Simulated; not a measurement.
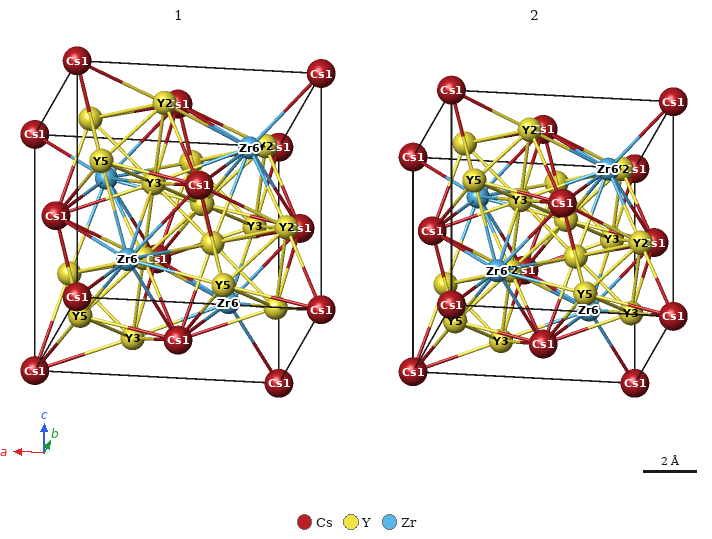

Two geometries of crystalline CsY4Zr (built on the MgInCu4 type) (coarse preliminary run), drawn at one scale. One is the start of a relaxation, the other its converged end. A ball-and-stick model of the conventional cell (4 times the calculation's cell), seen from a free direction. Lengths and directions refer to the drawn axes.

Level of theory: DFT PBE, scalar-relativistic, plane waves, PAW. (plane-wave cutoff 420 eV; k-point mesh 4 × 4 × 4; occupations gaussian; smearing width 0.1 eV; no spin polarisation; cell and atoms relaxed; force threshold 0.04 eV/Å; at most 70 steps)

**Which one is relaxed?**

Structure 1 is the relaxed one. Case: MgInCu4 type (F-43m, No. 216). The largest moves relative to the cell, 0.075 Å, are those of Y atoms. Cs and Zr stay in place. The drawn cell changes as follows: a = b = c 8.603 → 9.464 Å (+10.0 %); the volume changes by +33.1 %. Among the contacts that change: Y–Y 3.042 → 3.468 Å, Cs–Zr 3.725 → 4.098 Å, Cs–Y 3.567 → 3.937 Å, Y–Zr 3.567 → 3.911 Å. The space group stays F-43m (No. 216). After 3 accepted moves (4 points after the start) the energy has fallen by 1.876 eV per cell of the calculation. Largest force component: 0.52 eV/Å at the start, 0.0018 eV/Å at the end. Pressure: 12.70 GPa at the start and 0.19 GPa at the end. The SCF was repeated once at an unchanged geometry on a basis and grid sized afresh for the cell, which shifted the energy by 3.0 meV per cell of the calculation at most. The run took 27 s on 1 thread of Arm Neoverse V2, on a shared host, peak memory 0.44 GiB.
